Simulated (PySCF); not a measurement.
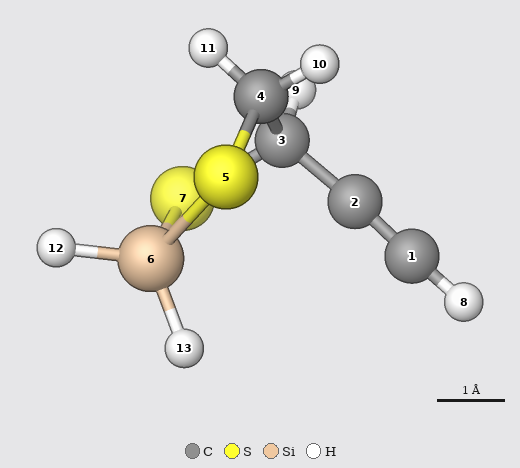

*The structure (ball-and-stick view, seen at a tilt; atoms are numbered from 1 in the order of the input).*

Bond lengths as drawn: C–C 1.20 to 1.52 Å, C–H 1.05 to 1.09 Å, C–S 1.83 to 1.85 Å, H–Si 1.45 Å and S–Si 2.14 Å.

## Run report: C₄H₆S₂Si, NMR shielding calculation

- system: C₄H₆S₂Si
- method: common gauge origin HSE06/pcSseg-1 NMR shielding, non-relativistic, gas phase (PySCF 2.14.0)

Some settings of this run were made unusual or wrong on purpose. The geometry comes from this level: GFN2-xTB. Figures and captions count atoms from 1; the log counts them from 0 in places.

## Input
```
{"job": {"kind": "nmr", "xc": "HSE06", "basis": "pcSseg-1", "pop": false, "scf": {"aux": "cc-pvdz-ri", "max_cycle": 55}, "gauge": [10, 10, 10]}, "charge": 0, "multiplicity": 1}
C      2.402961    -0.856889     0.264732
C      1.561475    -0.158238    -0.222290
C      0.477803     0.617336    -0.772031
C     -0.253325     1.418850     0.292475
S     -1.041450     0.337668     1.538583
Si    -1.661255    -1.186202     0.165071
S     -0.721051    -0.500390    -1.632042
H      3.170103    -1.439756     0.679407
H      0.850126     1.286919    -1.553593
H      0.443915     2.054324     0.838583
H     -1.030822     2.035343    -0.159264
H     -3.093977    -1.153850    -0.058602
H     -1.108892    -2.454630     0.601243
```

The first line tells a small driver script what to run in PySCF; the rest is the geometry in Å.

Launched with:
```bash
OMP_NUM_THREADS=1 python <driver script> task.json out
```

## Output
```
final grid: 112488 points
cycle   1  E = -1241.3628757529  dE =  9.317e-01  |g| = 3.882e-01  |ddm| = 3.701e+00
cycle   2  E = -1241.3587432050  dE =  4.133e-03  |g| = 4.126e-01  |ddm| = 1.147e+00
cycle   3  E = -1241.4000889377  dE = -4.135e-02  |g| = 1.239e-01  |ddm| = 5.946e-01
cycle   4  E = -1241.4030367040  dE = -2.948e-03  |g| = 6.411e-02  |ddm| = 1.451e-01
cycle   5  E = -1241.4040429202  dE = -1.006e-03  |g| = 1.046e-02  |ddm| = 6.035e-02
cycle   6  E = -1241.4040709200  dE = -2.800e-05  |g| = 2.862e-03  |ddm| = 1.756e-02
cycle   7  E = -1241.4040730511  dE = -2.131e-06  |g| = 7.623e-04  |ddm| = 5.075e-03
cycle   8  E = -1241.4040732090  dE = -1.579e-07  |g| = 2.106e-04  |ddm| = 1.419e-03
cycle   9  E = -1241.4040732208  dE = -1.178e-08  |g| = 4.488e-05  |ddm| = 3.191e-04
cycle  10  E = -1241.4040732213  dE = -5.259e-10  |g| = 1.323e-05  |ddm| = 9.341e-05
converged SCF energy = -1241.4040732213

GIAO shielding tensors (ppm)
atom      isotropic    diamagn.    paramagn.     s11        s22        s33       span
  0 C      321.160     781.350    -460.190    -53.447    368.655    648.270    701.717
  1 C      395.655     861.138    -465.483     10.095    497.064    679.807    669.711
  2 C      612.088     938.900    -326.811     79.471    819.011    937.784    858.313
  3 C      594.072    1241.785    -647.713     42.442    789.282    950.491    908.049
  4 S      560.500    1727.646   -1167.146    -34.193    665.193   1050.501   1084.694
  5 Si     113.630     264.171    -150.540   -123.770    -32.473    497.133    620.904
  6 S      575.966     376.204     199.762     87.005    271.430   1369.463   1282.457
  7 H      185.670     475.379    -289.709   -153.431    249.002    461.440    614.871
  8 H      285.005     495.187    -210.182   -193.037    389.648    658.403    851.440
  9 H      547.946    1786.013   -1238.067     24.370    779.891    839.576    815.206
 10 H      208.343     133.644      74.698   -265.025    268.716    621.336    886.361
 11 H     -633.243   -1295.346     662.103  -1157.204   -992.807    250.282   1407.486
 12 H     -196.803    -481.834     285.032   -826.461   -323.858    559.911   1386.372
```

## What the run reported

| quantity | value |
| --- | --- |
| outcome | converged |
| total energy | −1241.404073 hartree |
| HOMO | −6.66 eV |
| LUMO | −1.01 eV |
| dipole moment | 0.61 D |
| isotropic shielding, C | 321.2 to 612.1 ppm |
| isotropic shielding, S | 560.5 to 576.0 ppm |
| isotropic shielding, Si | 113.6 ppm |
| isotropic shielding, H | −633.2 to 547.9 ppm |
| hardware | 1 CPU thread, shared host |
| wall time | 13 s |
| peak memory | 0.72 GiB |

## What went wrong

Some settings of this run were drawn to be unusual or wrong; see gauge = [10, 10, 10]. It converged; results that depend on the unusual settings are not reference values.

Hardware: one thread of Arm Neoverse V2. The machine was shared with other jobs.
